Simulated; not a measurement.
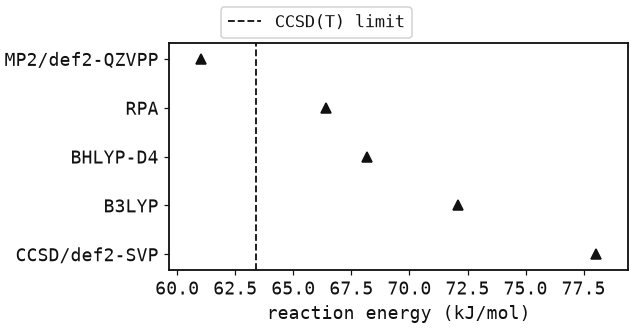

Electronic reaction energy of CH₆BNS (CNBS) + AlH₃S ([AlH2][SH]) → AlBH₄S₂ ([AlH2][S]BS) + CH₅N (CN) (SMILES in brackets) at several levels (functionals in def2-TZVPP unless a basis is named), isolated molecules at PBE0-D4 triple-zeta geometries, minima by their frequencies, no zero-point or thermal terms. The line is frozen-core CCSD(T) at the basis limit (MP2 extrapolated from triple and quadruple zeta, plus CCSD(T) less MP2 in a smaller set). RPA holds a correlation term that converges slowly with the basis, so part of the distance to the limit is basis error. No dispersion term is added to B3LYP. The distance of MP2/def2-QZVPP and CCSD/def2-SVP to the limit includes basis error.

**What range do the values span, the line included?**

From 61.0 kJ/mol (MP2/def2-QZVPP) to 78.0 kJ/mol (CCSD/def2-SVP).

**Which level comes closest to the line (CCSD(T) limit), and which misses most?**

Closest MP2/def2-QZVPP (61.0 kJ/mol), against 63.4 kJ/mol; farthest CCSD/def2-SVP (78.0 kJ/mol).

Note: one conformer of each flexible molecule.
